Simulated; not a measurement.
# SnSeS monolayer, Janus: optical mode 5 A1 to A' against strain, fitted and tested on a withheld row

System: SnSeS monolayer, Janus, 1 Sn, 1 S and 1 Se in the cell. From the study “SnSeS monolayer, Janus under uniaxial strain along a, the zigzag direction, with the width clamped”.

Method: DFT PBEsol, scalar-relativistic, plane waves, PAW; PAW set soft_1. Settings shared by all rows: cutoff 420 eV. The width is clamped, so the contraction across the strain that a free sheet shows is left out. These are harmonic frequencies at zero temperature: anharmonic shifts, linewidths and thermal expansion are left out. Spin-orbit coupling is left out, which can matter for the heavy elements here. The starting cell was built on a prototype and not taken from a measurement. The PAW files were made for PBE; the program adapts parts of them to the functional of the run, but their partial waves stay those of PBE, an approximation that was not tested in this session. Only the zone centre was solved, so an instability at another wavevector cannot show here.

Optical modes are counted from below at rest and tracked from member to member by their patterns, and modes that stay within 0.3 cm⁻¹ of each other stand once; the cell is clamped and the atoms are relaxed.

Results; the value marked ? is withheld:

```
strain (%)  optical mode 5 A1 to A' (cm⁻¹)
        -3                          227.72
        -2                          225.79
        -1                          223.81
         0                          221.80
         1                          219.76
         2                          217.69
         3                               ?
         4                          213.57
         5                          211.54
```

**Question.** What optical mode 5 A1 to A' should the row at strain = 3 % hold? Fit a suitable law to the other rows.

**Law.** A mode that keeps its pattern shifts smoothly with strain, linearly at first; a cubic holds the slope and its change. In symbols, ω = c0 + c1 x + c2 x² + c3 x³, x in %, with optical mode 5 A1 to A' in cm⁻¹.

**Fit.** Least squares on 8 rows gives c0 = 221.798, c1 = -2.0327, c2 = -0.0138 and c3 = 0.0019867.

```
strain (%)  computed      fit  computed − fit
        -3    227.72  227.718           0.002
        -2    225.79  225.792          -0.002
        -1    223.81  223.815          -0.005
         0    221.80  221.798           0.002
         1    219.76  219.753           0.007
         2    217.69  217.693          -0.003
         4    213.57  213.574          -0.004
         5    211.54  211.538           0.002
```

At zero strain the mode shifts by -2.03 cm⁻¹, or -0.916 %, for each percent of strain.

**Prediction.** At strain = 3 % the law predicts 215.629 cm⁻¹. The computed value is 215.63 cm⁻¹, within one unit of its last digit of the prediction. The row lies between fitted rows, so this is an interpolation. The miss is of the size of the rounding of the printed values.

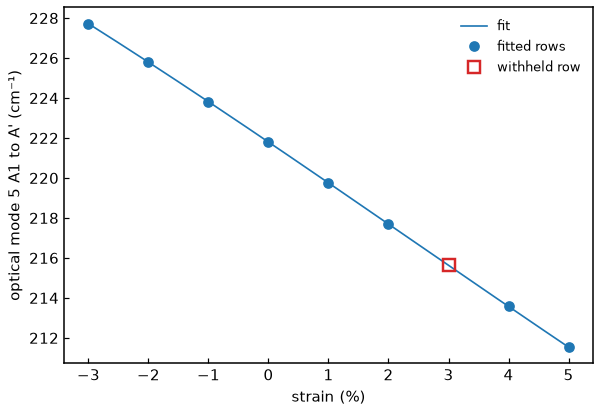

The rows, the fitted law and the withheld row.

Measured cost of this study's runs, whether or not they are used above (PBEsol, SnSeS, 3 atoms, cutoff 420 eV), all on 8 threads of Arm Neoverse V2, shared host:

| run | k-mesh | runs | wall time |
| --- | --- | --- | --- |
| cell relaxation | 6×6×1 | 1 | 6.2 s |
| cell relaxation | 9×9×1 | 2 | 6.4 to 7.4 s each |
| DFPT phonons | 9×9×1 | 9 | 21 to 34 s each |
| relaxation of atoms | 9×9×1 | 8 | 12 to 14 s each |

[Logs are printed without paths, hosts, clocks, repeated set-up lines and the standing remarks that a program may print on its own settings, such as how far it seeks lower states.]

[Hosts, paths, dates, database ids (printed as entryN), source tags and the programs' standing remarks are cut or masked in the printed files.]
